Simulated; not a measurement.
# How the conductance of Os/LiF/Al changes with thickness, part 5 of 5

How fast does the current through Os/LiF/Al fall with each added layer? The lower electrode is Os hcp(0001), the upper one Al fcc(111); the barrier is LiF rock salt(111) (F and F faces). In the first transport cell, after relaxation, the nearest pair of electrode and barrier is Os–F at 2.11 Å, along the normal, at the lower face and Al–F at 1.87 Å, along the normal, at the upper one. All share a net of side 2.75 Å, which strains the lower electrode by +0.0 %, the upper one by -3.7 % and the barrier by -4.5 %, against typed lattice constants near PBE's. The first steps treat the bulk electrodes alone.

PBE DFT, plane waves, PAW files (the session's first sound run).

So far, transmission at the Fermi level (a spin, zone mean): step 5 (the open system: T(E)) 2.2e-8; step 6 (24 atoms, atomic planes in the barrier 5, gap between the …) 3.4e-5; step 7 (26 atoms, atomic planes in the barrier 7, gap between the …) 9.5e-7; step 9 (30 atoms, atomic planes in the barrier 11, gap between the …) 8.3e-10.

### 11. Comparing the runs

Times are for 4 threads of Arm Neoverse V2, shared host. Results by setting:

```
no.  gap between the electrodes (Å)  junction conductance (S/m²)  resistance-area product beyond the leads (Ω um²)     time  memory (GiB)
  1                            8.65                      4.25e10                                             23.52     80 s           1.7
  2                           11.03                       1.21e9                                             823.7     88 s           1.9
  3                           13.42                     35137000                                             28460     96 s           2.0
  4                           15.81                      1079300                                            926500    100 s           2.2
  5                           18.19                        34157                                          29277000  1.7 min           2.3
```

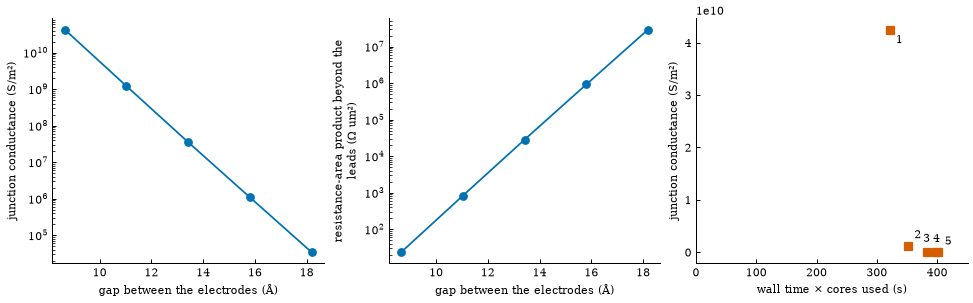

The series as plots; the last panel sets the first result against cost, with the runs numbered as in the table.

The runs together. Table of transmission, zone mean by energy, zero at the Fermi level:

```
energy (eV)    8.65   11.03   13.42    15.81    18.19
     -0.260  5.4e-5  1.4e-6  3.8e-8   1.1e-9  3.5e-11
     -0.223  3.0e-5  9.0e-7  2.7e-8  8.5e-10  2.7e-11
     -0.185  3.1e-5  9.6e-7  2.9e-8  9.1e-10  2.9e-11
     -0.147  3.1e-5  9.3e-7  2.8e-8  8.7e-10  2.8e-11
     -0.110  2.9e-5  8.5e-7  2.5e-8  7.9e-10  2.5e-11
     -0.072  3.1e-5  9.1e-7  2.7e-8  8.3e-10  2.6e-11
     -0.035  4.2e-5  1.3e-6  3.9e-8   1.2e-9  4.0e-11
      0.003  3.4e-5  9.5e-7  2.7e-8  8.3e-10  2.6e-11
      0.040  3.5e-5  9.6e-7  2.7e-8  8.1e-10  2.5e-11
      0.077  3.9e-5  1.1e-6  3.1e-8  9.3e-10  2.9e-11
      0.115  3.8e-5  1.1e-6  3.1e-8  9.4e-10  2.9e-11
      0.152  3.5e-5  9.9e-7  2.9e-8  8.7e-10  2.7e-11
      0.190  3.9e-5  1.1e-6  3.2e-8  9.8e-10  3.0e-11
      0.228  3.7e-5  1.0e-6  2.9e-8  8.6e-10  2.7e-11
      0.265  3.8e-5  1.0e-6  2.9e-8  8.6e-10  2.6e-11
```

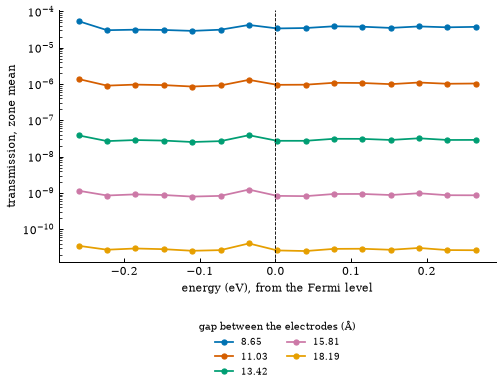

Transmission, zone mean, plotted against energy.

### 12. Fit against thickness

This step: Fit of the logarithm of the conductance against the barrier's thickness, from PBE DFT, plane waves, PAW files.

No new run: the logarithm is fitted against the thickness.

This step gave:

| Item | Value |
| --- | --- |
| decay constant of the conductance | 1.47 Å⁻¹ |
| r.m.s. misfit of ln G | 0.03 |

From the end points alone, β = ln(4.25e+10 / 3.42e+04) / 9.54 Å = 14.03 / 9.54 Å = 1.47 Å⁻¹. One end point carries an error estimate of 57 %; a factor of 1.6 on it would move β by 0.05 Å⁻¹.

### 13. A check of the settings, 28 atoms

This step: PBE DFT, plane waves, PAW files; ballistic transmission by layer matching between semi-infinite leads; changed: output.transmission.temperature = 150.0, output.transmission.kmesh = [4, 4].

System of this step: Os/LiF/Al. The cell holds 28 atoms: 11 Os, 5 F, 4 Li and 8 Al. Its edges and angles: a = 2.750 Å, b = 2.750 Å, c = 66.068 Å, α = 90.0°, β = 90.0°, γ = 120.0°. Regions: left electrode, 11 atoms (11 Os); barrier, 9 atoms (5 F and 4 Li); right electrode, 8 atoms (8 Al). Vacuum lies along c.

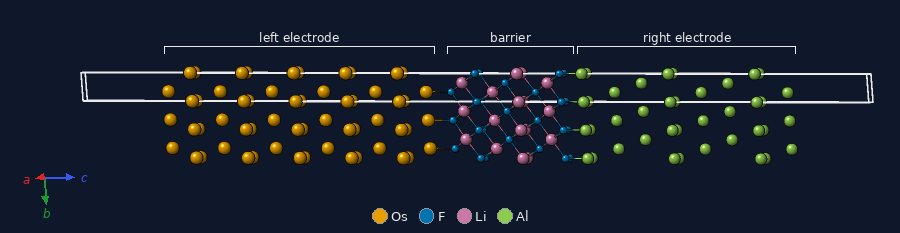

The cell of this step (osmium orange, fluorine blue, lithium pink, aluminium green). 1×3×1 cells are drawn. Some periodic images of atoms are drawn too.

This run repeats an earlier one, its twin (the spectrum run, 9 atomic planes between the electrodes), with two settings changed (output.transmission.kmesh, output.transmission.temperature; files written aside). It is meant to test whether the mesh across the current is converged and how the leads' temperature enters. Where the input is shown as a difference, that is against the step before, not the twin.

File input.yaml:

```yaml
crystal:
  lattice:
    - [2.75, 0.0, 0.0]
    - [-1.375, 2.3815698604, 0.0]
    - [0.0, 0.0, 66.0677786967]
  atoms:
    - { symbol: Os, position: [0.33333333, 0.66666667, 0.1059517989] }
    - { symbol: Os, position: [0.0, 0.0, 0.1388905099] }
    - { symbol: Os, position: [0.33333333, 0.66666667, 0.171829221] }
    - { symbol: Os, position: [0.0, 0.0, 0.2047679321] }
    - { symbol: Os, position: [0.33333333, 0.66666667, 0.2377066432] }
    - { symbol: Os, position: [0.0, 0.0, 0.2706453542] }
    - { symbol: Os, position: [0.33333333, 0.66666667, 0.3035840653] }
    - { symbol: Os, position: [0.0, 0.0, 0.3365227764] }
    - { symbol: Os, position: [0.33333333, 0.66666667, 0.3694614874] }
    - { symbol: Os, position: [0.0, 0.0, 0.4024001985] }
    - { symbol: Os, position: [0.33333333, 0.66666667, 0.4338448214] }
    - { symbol: F, position: [0.33333333, 0.66666667, 0.4657680536] }
    - { symbol: Li, position: [0.66666667, 0.33333333, 0.482166074] }
    - { symbol: F, position: [0.0, 0.0, 0.5010092368] }
    - { symbol: Li, position: [0.33333333, 0.66666667, 0.5184258903] }
    - { symbol: F, position: [0.66666667, 0.33333333, 0.5371269149] }
    - { symbol: Li, position: [0.0, 0.0, 0.5545508016] }
    - { symbol: F, position: [0.33333333, 0.66666667, 0.573276595] }
    - { symbol: Li, position: [0.66666667, 0.33333333, 0.590784347] }
    - { symbol: F, position: [0.0, 0.0, 0.6086778951] }
    - { symbol: Al, position: [0.0, 0.0, 0.6369678892] }
    - { symbol: Al, position: [0.33333333, 0.66666667, 0.6738075779] }
    - { symbol: Al, position: [0.66666667, 0.33333333, 0.7105143484] }
    - { symbol: Al, position: [0.0, 0.0, 0.747221119] }
    - { symbol: Al, position: [0.33333333, 0.66666667, 0.7839278895] }
    - { symbol: Al, position: [0.66666667, 0.33333333, 0.8206346601] }
    - { symbol: Al, position: [0.0, 0.0, 0.8573414306] }
    - { symbol: Al, position: [0.33333333, 0.66666667, 0.8940482011] }
kpoints:
  mp_grid: { grid: [12, 12, 1] }
scf:
  occupations: { method: fermi_dirac, width: 0.1 }
  max_iter: 150
hamiltonian:
  xc: pbe
output:
  transmission:
    kmesh: [4, 4]
    e_range: [-2, 3]
    de: 0.1
    leads: [[4, 6], [24, 25]]
    temperature: 150.0
  dos: { projected: true, e_range: [-6, 5], de: 0.05 }
  write_potential: true
  write_density: true
  volumetric_format: npy
```

Started as:

```console
dft run input.yaml --threads 4 --pin off --max-ram 12288MiB --backend cpu --events-out ev --progress --plain --runs-dir out
```

Numbers of over 12 decimals in the logs are rounded to 6 here.

The log of the run:

```text
[...]
Crystal: 28 atoms, lattice volume = 432.699 Å³
Basis set: ecut = 420 eV, 8459 PW (Γ)
Bands: 152, of which v1, the nominal top of the filled ones, is band 124 counted from 1 (123 counted from 0)
Symmetry: 6 space group operations
[...]
k-points: 19 of 144 (time reversal used)
[...]
SCF iter   1: F=—  HF=-134401.433684 eV  |F-HF|=—  |Δ(HF+E_count)|=         —  Δρ=1.24e-2  dr2=8.33e1  ethr=1.77e-3  ⟨swp⟩=8.0  Hψ=12751  notcnv=0  defer=26
[...]
SCF iter   9: F=-134401.127276 eV  HF=-134401.127276 eV  |F-HF|=7.54e-9  |Δ(HF+E_count)|=   1.88e-8  Δρ=1.37e-6  dr2=1.78e-8  ethr=4.05e-11  ⟨swp⟩=11.7  Hψ=8216  notcnv=0
SCF 1 converged in 9 iterations: F = -134401.127276 eV  dr2 = 1.78e-8
[...]
transmission: 24 of 232 steps passed
transmission: 47 of 232 steps passed
[...]
transmission: 232 of 232 steps passed
[...]
SCF converged after 9 iterations
Free energy (F): -134401.127276 eV
[...]
Internal energy: -134400.776832 eV  (E = F + TS)
E sigma→0 (E₀):  -134400.952054 eV
Entropy (-TS):   -0.350444 eV (-12.516 meV/atom)
Fermi energy:    11.794756 eV
[...]
--- Band table (eV; the first three rows and the last of 19) ---
  k-point 0: bands = [... 120 lower, 10.3999, 10.4609, 10.7209, 10.7209, 10.8517, 11.1673, 11.1673, 11.2614, ... 24 higher]
  k-point 1: bands = [... 120 lower, 10.1585, 10.2616, 10.6070, 10.6224, 10.6921, 11.0181, 11.0255, 11.0816, ... 24 higher]
  k-point 2: bands = [... 120 lower, 10.1909, 10.3725, 10.4445, 10.4746, 10.7078, 10.8171, 11.0659, 11.2499, ... 24 higher]
  k-point 18: bands = [... 120 lower, 10.6211, 10.8996, 11.1508, 11.4049, 11.5381, 12.2783, 12.6730, 12.6758, ... 24 higher]
--- Transmission ---
  basis      : 55 plane waves across, 58 finite elements along
  points     : 4, standing for a mesh of 4 x 4
[...]
channels       : 1.812500e0 a spin
[...]
channels       : 1.187500e0 a spin
[...]
junction   : crystal 0 to crystal 1, 17.49 to 48.85 Å
    transmission   : 5.900371e-8 a spin
[...]
```

Elapsed: 67 s, on 4 threads of Arm Neoverse V2, shared host; peak memory 2.4 GiB.

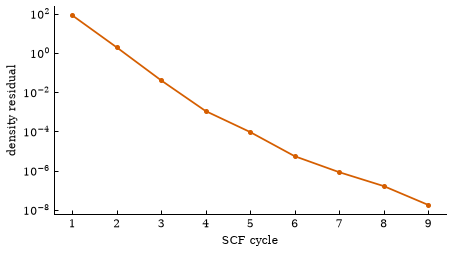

Residual by cycle in this run.

The run finished with changed settings (output.transmission.temperature = 150.0 and output.transmission.kmesh = [4, 4]); it serves as a test.

The transmission at the Fermi level, both spins, is 1.2e-7 against 4.5e-8 in the twin: a factor of 2.6, at 0.67 times the CPU time.

The two runs compared:

```
                                           quantity  this run  sound run  difference
transmission at the Fermi level (a spin, zone mean)  5.900e-8   2.234e-8      3.7e-8
                         channels of the lower lead    1.8125     1.2253       0.587
                         channels of the upper lead    1.1875     1.2623     -0.0748
```

One result that differs is the transmission at the Fermi level (a spin, zone mean), 5.9e-8 against 2.2e-8.

### 14. The same cell, other settings, 24 atoms

This step: PBE DFT, plane waves, PAW files; ballistic transmission by layer matching between semi-infinite leads; changed: output.transmission.e_range = [-5, 2], output.transmission.de = 0.05, output.transmission.leads = null.

System of this step: Os/LiF/Al. The cell holds 24 atoms: 11 Os, 3 F, 2 Li and 8 Al. Cell: a = 2.750 Å, b = 2.750 Å, c = 61.294 Å, α = 90.0°, β = 90.0°, γ = 120.0°. Regions: left electrode, 11 atoms (11 Os); barrier, 5 atoms (3 F and 2 Li); right electrode, 8 atoms (8 Al). Vacuum lies along c.

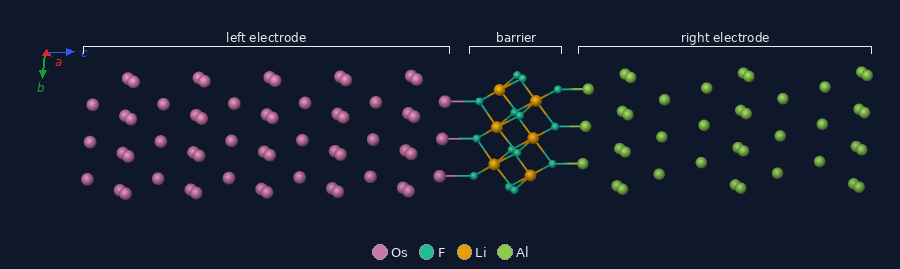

The cell of this step (osmium pink, fluorine teal, lithium orange, aluminium green). 1×3×1 cells are drawn. Some periodic images of atoms are drawn too.

This run repeats an earlier one, its twin (the conductance run, 5 atomic planes between the electrodes), with three settings changed (output.transmission.e_range, output.transmission.de, output.transmission.leads; files written aside). It is meant to test what the energy window and step decide and whether the program finds a usable lead, or takes the one named. Where the input is shown as a difference, that is against the step before, not the twin.

File input.yaml:

```yaml
crystal:
  lattice:
    - [2.75, 0.0, 0.0]
    - [-1.375, 2.3815698604, 0.0]
    - [0.0, 0.0, 61.2943934024]
  atoms:
    - { symbol: Os, position: [0.33333333, 0.66666667, 0.1142029411] }
    - { symbol: Os, position: [0.0, 0.0, 0.1497067997] }
    - { symbol: Os, position: [0.33333333, 0.66666667, 0.1852106582] }
    - { symbol: Os, position: [0.0, 0.0, 0.2207145168] }
    - { symbol: Os, position: [0.33333333, 0.66666667, 0.2562183753] }
    - { symbol: Os, position: [0.0, 0.0, 0.2917222339] }
    - { symbol: Os, position: [0.33333333, 0.66666667, 0.3272260924] }
    - { symbol: Os, position: [0.0, 0.0, 0.362729951] }
    - { symbol: Os, position: [0.33333333, 0.66666667, 0.3982338096] }
    - { symbol: Os, position: [0.0, 0.0, 0.4337376681] }
    - { symbol: Os, position: [0.33333333, 0.66666667, 0.4676310843] }
    - { symbol: F, position: [0.33333333, 0.66666667, 0.5020403822] }
    - { symbol: Li, position: [0.66666667, 0.33333333, 0.519715421] }
    - { symbol: F, position: [0.0, 0.0, 0.540026021] }
    - { symbol: Li, position: [0.33333333, 0.66666667, 0.5589161145] }
    - { symbol: F, position: [0.66666667, 0.33333333, 0.5782031473] }
    - { symbol: Al, position: [0.66666667, 0.33333333, 0.6086962637] }
    - { symbol: Al, position: [0.0, 0.0, 0.6484048938] }
    - { symbol: Al, position: [0.33333333, 0.66666667, 0.6879702547] }
    - { symbol: Al, position: [0.66666667, 0.33333333, 0.7275356155] }
    - { symbol: Al, position: [0.0, 0.0, 0.7671009764] }
    - { symbol: Al, position: [0.33333333, 0.66666667, 0.8066663372] }
    - { symbol: Al, position: [0.66666667, 0.33333333, 0.8462316981] }
    - { symbol: Al, position: [0.0, 0.0, 0.8857970589] }
kpoints:
  mp_grid: { grid: [12, 12, 1] }
scf:
  occupations: { method: fermi_dirac, width: 0.1 }
  max_iter: 150
hamiltonian:
  xc: pbe
output:
  transmission: { kmesh: [30, 30], e_range: [-5, 2], de: 0.05 }
```

The log of the run:

```text
[...]
Crystal: 24 atoms, lattice volume = 401.436 Å³
Basis set: ecut = 420 eV, 7867 PW (Γ)
Bands: 138, of which v1, the nominal top of the filled ones, is band 114 counted from 1 (113 counted from 0)
Symmetry: 6 space group operations
[...]
k-points: 19 of 144 (time reversal used)
[...]
SCF iter   1: F=—  HF=-132369.216171 eV  |F-HF|=—  |Δ(HF+E_count)|=         —  Δρ=1.38e-2  dr2=7.16e1  ethr=1.77e-3  ⟨swp⟩=8.5  Hψ=11916  notcnv=0  defer=5
[...]
SCF iter   9: F=-132368.866230 eV  HF=-132368.866230 eV  |F-HF|=1.74e-8  |Δ(HF+E_count)|=   6.78e-9  Δρ=1.43e-6  dr2=2.67e-8  ethr=4.41e-11  ⟨swp⟩=8.6  Hψ=7062  notcnv=0
SCF 1 converged in 9 iterations: F = -132368.866230 eV  dr2 = 2.67e-8
[...]
transmission: 1221 of 12194 steps passed
transmission: 2439 of 12194 steps passed
[...]
transmission: 12194 of 12194 steps passed
SCF converged after 9 iterations
Free energy (F): -132368.866230 eV
[...]
Internal energy: -132368.515738 eV  (E = F + TS)
E sigma→0 (E₀):  -132368.690984 eV
Entropy (-TS):   -0.350492 eV (-14.604 meV/atom)
Fermi energy:    12.262623 eV
[...]
--- Band table (eV; the first three rows and the last of 19) ---
  k-point 0: bands = [... 110 lower, 10.8677, 10.9271, 11.1884, 11.1884, 11.3230, 11.6349, 11.6349, 11.7286, ... 20 higher]
  k-point 1: bands = [... 110 lower, 10.6255, 10.7293, 11.0747, 11.0900, 11.1592, 11.4893, 11.4931, 11.5492, ... 20 higher]
  k-point 2: bands = [... 110 lower, 10.6583, 10.8402, 10.9116, 10.9425, 11.1756, 11.2844, 11.5335, 11.7171, ... 20 higher]
  k-point 18: bands = [... 110 lower, 11.0901, 11.3672, 11.6199, 11.8760, 12.0055, 12.7456, 13.1414, 13.1436, ... 20 higher]
--- Transmission ---
  basis      : 55 plane waves across, 92 finite elements along
  points     : 91, standing for a mesh of 30 x 30
[...]
channels       : 1.214444e0 a spin
[...]
slowest decay  : 0.0224 /Å at (0.3000, 0.0000)
[...]
channels       : 1.314444e0 a spin
[...]
slowest decay  : 0.0627 /Å at (0.3667, 0.2667)
  junction   : crystal 0 to crystal 1, 17.49 to 44.08 Å
    transmission   : 3.393308e-5 a spin
[...]
junction   : crystal 0 to crystal 0, 17.49 to 74.43 Å
    transmission   : 1.574344e-13 a spin
[...]
junction   : crystal 1 to crystal 0, 46.50 to 74.43 Å
    transmission   : 2.670287e-10 a spin
[...]
junction   : crystal 1 to crystal 1, 46.50 to 105.37 Å
    transmission   : 4.663576e-14 a spin
[...]
```

Elapsed: 7 min, on 4 threads; peak memory 1.7 GiB; 27 min of CPU time.

This number moved little. The transmission at the Fermi level, both spins, is 6.8e-5 against 6.8e-5 in the twin: no change within 1 %, at 5.6 times the CPU time.

The two runs compared:

```
                                           quantity  this run  sound run  difference
transmission at the Fermi level (a spin, zone mean)  3.393e-5   3.406e-5     -1.2e-7
                         channels of the lower lead    1.2144     1.2211    -0.00667
```

### 15. What came out

- 1/G at 8.65 Å gap: 23.5 Ω um²
- 1/G at 18.2 Å gap: 2.9e7 Ω um²
- decay constant β: 1.47 Å⁻¹

**Reading.** A fit of ln G against d gives β = 1.5 Å⁻¹, and step by step the slopes are 1.49, 1.48, 1.46 and 1.45 Å⁻¹. They agree within a fifth, so G falls as one exponential, by a factor of ten every 1.6 Å. At the Fermi level the layers of the barrier in the wide-window run (9 planes) hold from 2.1e-5 to 0.046 states an eV and atom. A semilocal functional narrows gaps, which tends to make the decay too slow. The program's largest error estimate on these conductances is 57 %, from the leads' potential steps, in the run that gave 34157 S/m². In 5 of these 5 runs a lead's potential steps by more than 25 meV, which the program flags as too much. No spin-orbit coupling, phonons, disorder or image charges enter; the interfaces are ordered, one cell wide and lattice-matched by strain. Semilocal gaps are too small, which can bring a band edge of the barrier nearer to the Fermi level than it is.

[Logs are printed without paths, hosts, clocks, repeated set-up lines and the standing remarks that a program may print on its own settings, such as how far it seeks lower states.]

[Hosts, paths, dates, database ids (printed as entryN), source tags and the programs' standing remarks are cut or masked in the printed files.]
